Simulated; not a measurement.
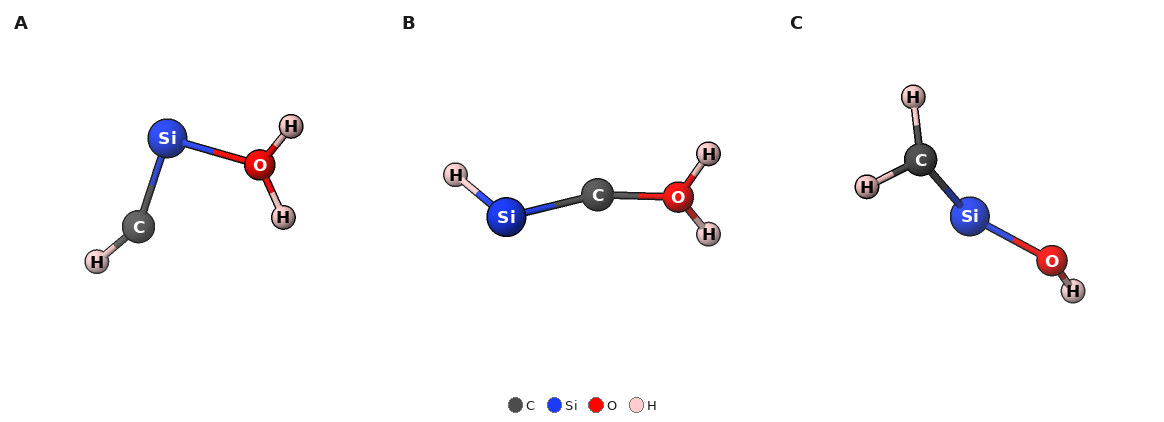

3 stationary structures of one formula. Charge +1, singlet. Geometries: PBE0-D4/def2-TZVP. Electronic energies: PBE0-D4/def2-TZVP, without zero-point energy. No frequency run is at hand to confirm each as a minimum.

**Which structure is the most stable?**

C is lowest (Cs); A lies 228.2 kJ/mol above it (Cs), B lies 328.2 kJ/mol above it (Cs).

Run times: 3 timed runs behind this (inputs of 6 atoms) needed 17 to 40 s of wall time each, on 2 threads of Arm Neoverse V1. The hosts were shared with other jobs. The program was a development build.
